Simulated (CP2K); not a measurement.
**CH6BNO2 (SMILES COB(N)O) at PM3**

What is the vertical ionisation energy of CH6BNO2 at PM3? 

Program for the calculation: CP2K 2026.2.

4 further runs of the same task are left out: 3 that didn't finish, 1 set aside as unsound or not needed. Runs told in other sessions of the task aren't counted.

**1. Starting point**

The species is CH6BNO2 (11 atoms), meant as a singlet with charge 0. As SMILES, `COB(N)O`. Geometry: relaxed at PBE0-D4/def2-TZVP. This is one conformer, not always the lowest.

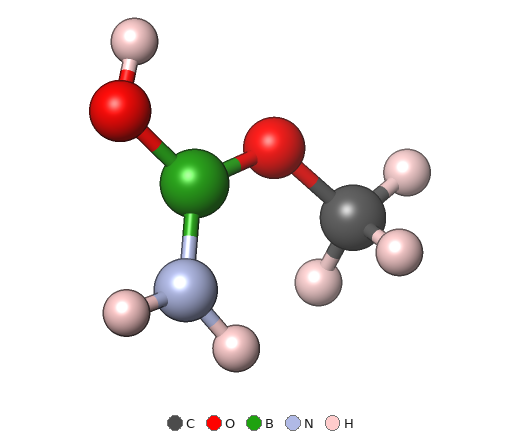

The structure, seen from a chosen angle (carbon dark grey, oxygen red, boron green, nitrogen light blue, hydrogen pink).

**2. The energy at PM3**

Input file gas.inp:

```
&FORCE_EVAL
 METHOD QS
 &DFT
  &QS
   METHOD PM3
   EPS_DEFAULT 1.0E-10
   &SE
    &COULOMB
     CUTOFF [angstrom] 50
     RC_RANGE [angstrom] 0
    &END COULOMB
    &EXCHANGE
     CUTOFF [angstrom] 50
     RC_RANGE [angstrom] 0
    &END EXCHANGE
   &END SE
  &END QS
  &POISSON
   PERIODIC NONE
   POISSON_SOLVER ANALYTIC
  &END POISSON
  # self-consistent field
  &SCF
   SCF_GUESS ATOMIC
   EPS_SCF 1.0E-07
   MAX_SCF 40
   &OT
    MINIMIZER DIIS
    PRECONDITIONER FULL_ALL
   &END OT
   &OUTER_SCF
    EPS_SCF 1.0E-07
    MAX_SCF 10
   &END OUTER_SCF
  &END SCF
  # extra output
  &PRINT
   &MOMENTS
    PERIODIC F
    REFERENCE COM
    MAX_MOMENT 1
   &END MOMENTS
   &MO_CUBES
    NLUMO 3
    NHOMO -1
    WRITE_CUBE F
   &END MO_CUBES
   &HIRSHFELD OFF
   &END HIRSHFELD
  &END PRINT
 &END DFT
 &SUBSYS
  # box in angstrom
  &CELL
   ABC 20 18.9 20.4
   PERIODIC NONE
  &END CELL
  &COORD
   C     11.077100    10.062250    11.394650
   O      9.916900     9.313150    11.143450
   B      9.719600     8.703950     9.926550
   N     10.639400     8.778750     8.861250
   O      8.562600     7.987550     9.750150
   H     11.164900    10.912450    10.708050
   H     11.018000    10.449250    12.412550
   H     11.980500     9.446650    11.312550
   H     11.507700     9.276950     8.898050
   H     10.458800     8.319750     7.987450
   H      8.019500     8.009550    10.540350
  &END COORD
 &END SUBSYS
&END FORCE_EVAL

&GLOBAL
 PROJECT gas
 RUN_TYPE ENERGY
 PRINT_LEVEL MEDIUM
&END GLOBAL
```

Launch:

```sh
$ OMP_NUM_THREADS=1 cp2k.psmp -i gas.inp -o gas.out
```

Standard output:

```text
CP2K| version string:                                       CP2K version 2026.2
[...]
 GLOBAL| Method name                                                        CP2K
[...]
 GLOBAL| Run type                                                         ENERGY
[...]
                             - Atoms:                                         11
[...]
                             - Spherical basis functions:                     26
[...]
 Number of electrons:                                                         30
[...]
     1 OT DIIS     0.15E+00    0.0     0.35226654       -31.5165540095 -3.15E+01
[...]
     8 OT DIIS     0.15E+00    0.0     0.00000005       -37.5689629214 -2.20E-12
  *** SCF run converged in     8 steps ***
  Core-core repulsion energy [eV]:                           2300.39362265441196
  Core Hamiltonian energy [eV]:                             -1639.66324869819960
  Two-electron integral energy [eV]:                        -3366.06769020522779
  Electronic energy [eV]:                                   -3322.69709380081349
  Total energy [eV]:                                        -1022.30347114640176
  Atomic reference energy [eV]:                              1014.99459079617554
  Heat of formation [kcal/mol]:                              -168.54679826794933
[...]
 SE_DIPOLE| Moment [Debye]         -1.79604611      -0.87815127       0.29678237
 SE_DIPOLE| Derivative [a.u.]       0.00000000       0.00000000       0.00000000
 *** WARNING in qs_scf_post_se.F:140 :: Printing of MO cube files not ***
 *** implemented for Semi-Empirical method.                           ***
 ENERGY| Total FORCE_EVAL ( QS ) energy [hartree]            -37.568962921379999
[...]
```

It took 0.89 s on 1 thread of Arm Neoverse N1, shared host; peak memory 0.14 GiB.

**3. The doublet cation**

Input file job.inp:

```
&GLOBAL
    PROJECT_NAME job
    RUN_TYPE ENERGY
    PRINT_LEVEL MEDIUM
&END

&FORCE_EVAL
    METHOD QUICKSTEP
    &DFT
        CHARGE 1
        MULTIPLICITY 2
        UKS T
        &QS
            METHOD PM3
            EPS_DEFAULT 1.0E-10
            &SE
                &COULOMB
                    CUTOFF [angstrom] 50
                    RC_RANGE [angstrom] 0
                &END
                &EXCHANGE
                    CUTOFF [angstrom] 50
                    RC_RANGE [angstrom] 0
                &END
            &END
        &END
        # cluster boundary conditions
        &POISSON
            PERIODIC NONE
            POISSON_SOLVER ANALYTIC
        &END
        # self-consistent field
        &SCF
            SCF_GUESS ATOMIC
            EPS_SCF 1.0E-07
            MAX_SCF 40
            &OT
                MINIMIZER DIIS
                PRECONDITIONER FULL_ALL
            &END
            &OUTER_SCF
                EPS_SCF 1.0E-07
                MAX_SCF 10
            &END
        &END
        &PRINT
            &MOMENTS
                PERIODIC F
                REFERENCE COM
                MAX_MOMENT 1
            &END
            &MO_CUBES
                NLUMO 3
                NHOMO -1
                WRITE_CUBE F
            &END
            &HIRSHFELD OFF
            &END
        &END
    &END
    # structure
    &SUBSYS
        # box in angstrom
        &CELL
            ABC 20 18.9 20.4
            PERIODIC NONE
        &END
        &COORD
            C     11.077100    10.062250    11.394650
            O      9.916900     9.313150    11.143450
            B      9.719600     8.703950     9.926550
            N     10.639400     8.778750     8.861250
            O      8.562600     7.987550     9.750150
            H     11.164900    10.912450    10.708050
            H     11.018000    10.449250    12.412550
            H     11.980500     9.446650    11.312550
            H     11.507700     9.276950     8.898050
            H     10.458800     8.319750     7.987450
            H      8.019500     8.009550    10.540350
        &END
    &END
&END
```

Launch:

```sh
$ OMP_NUM_THREADS=1 cp2k.psmp job.inp > job.out
```

Standard output:

```text
CP2K| version string:                                       CP2K version 2026.2
[...]
 GLOBAL| Method name                                                        CP2K
[...]
 GLOBAL| Run type                                                         ENERGY
[...]
                             - Atoms:                                         11
[...]
                             - Spherical basis functions:                     26
[...]
 Number of electrons:                                                         15
[...]
     1 OT DIIS     0.15E+00    0.0     0.17696125       -31.2385253342 -3.12E+01
[...]
    19 OT DIIS     0.15E+00    0.0     0.00000007       -37.2430241642 -2.96E-12
  *** SCF run converged in    19 steps ***
  Core-core repulsion energy [eV]:                           2300.39362265441196
  Core Hamiltonian energy [eV]:                             -1598.25829898938582
  Two-electron integral energy [eV]:                        -3431.13910035243589
  Electronic energy [eV]:                                   -3313.82784916560377
  Total energy [eV]:                                        -1013.43422651119181
  Atomic reference energy [eV]:                              1014.99459079617554
  Heat of formation [kcal/mol]:                                35.98285807997009
[...]
 SE_DIPOLE| Moment [Debye]         -3.44045143      -0.21472575       4.14305085
 SE_DIPOLE| Derivative [a.u.]       0.00000000       0.00000000       0.00000000
 *** WARNING in qs_scf_post_se.F:140 :: Printing of MO cube files not ***
 *** implemented for Semi-Empirical method.                           ***
 ENERGY| Total FORCE_EVAL ( QS ) energy [hartree]            -37.243024164205288
[...]
```

Wall time 1.7 s (1 thread of Arm Neoverse N1, shared host); peak memory 0.14 GiB.

**4. Results**

Level: PM3.

| quantity | value |
| --- | --- |
| singlet CH6BNO2: total energy | -37.56896 Eh |
| singlet CH6BNO2: dipole moment | 2.02 D |
| singlet CH6BNO2: heat of formation | -168.5 kcal/mol |
| doublet cation: total energy | -37.24302 Eh |
| doublet cation: heat of formation | 36.0 kcal/mol |
| vertical ionisation energy (to the doublet cation) | 8.869 eV |

**Reading.** Removing an electron at fixed nuclei costs 8.87 eV (856 kJ/mol).
